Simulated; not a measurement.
```xyz
14

Si   -1.4475   -0.6343    0.8665
Si    0.5251   -0.4640    2.1357
H    -1.1967   -1.4104   -0.3833
H    -2.4760   -1.3715    1.6639
H    -1.9905    0.7080    0.5225
H     1.4913    1.1018   -0.3958
O     0.6015    1.1282   -0.7702
Si    0.4397    0.6560   -2.3714
H     1.7403   -0.4588    1.2649
H     0.5281    0.7973    2.9353
H     0.6586   -1.6154    3.0786
H    -1.0045    0.7784   -2.6904
H     0.8919   -0.7520   -2.5797
H     1.2387    1.5365   -3.2767
```

Computed with RKS B3LYP-D4/def2-SVP.

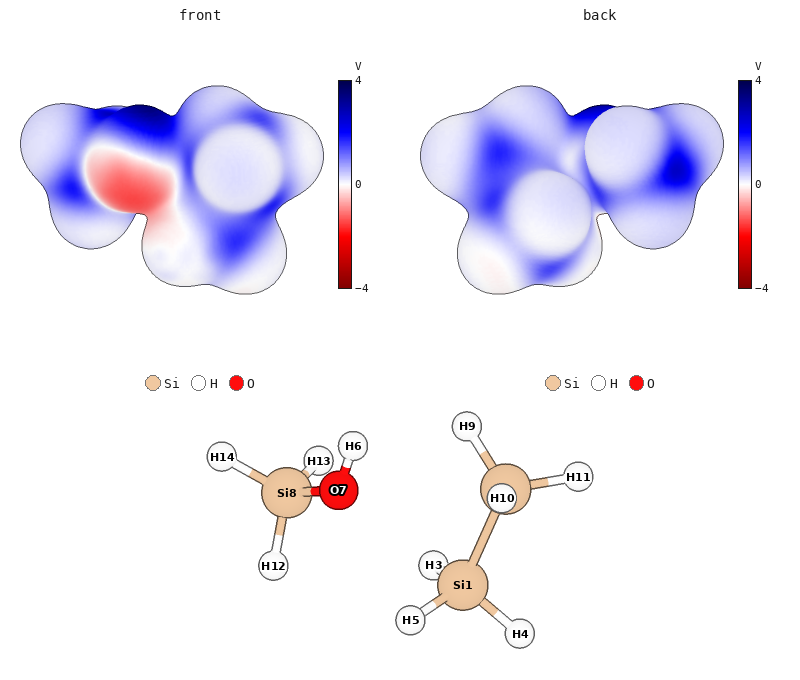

H$_{6}$Si$_{2}$···H$_{4}$OSi. The molecular electrostatic potential painted on the density surface at 0.004 e/bohr³, seen from the front and from behind; the colour scale runs from red (negative) to blue (positive). The bare structure is drawn below in the same view.

Which sites attract a positive test charge, and which a negative one?

A positive charge is drawn to the negative regions and a negative charge to the positive ones. The most negative region (about −1.3 V) lies over O7, the most positive (about +3.3 V) over H6. O7 is a likely acceptor of a hydrogen bond.

The B3LYP-D4/def2-SVP relaxation behind this (14 atoms in its input) took 45 s (wall time) on 2 threads of Intel Xeon 6975P-C (Granite Rapids), with a peak memory of 0.3 GiB. The host was shared, so the time is rough. The program was a development build.
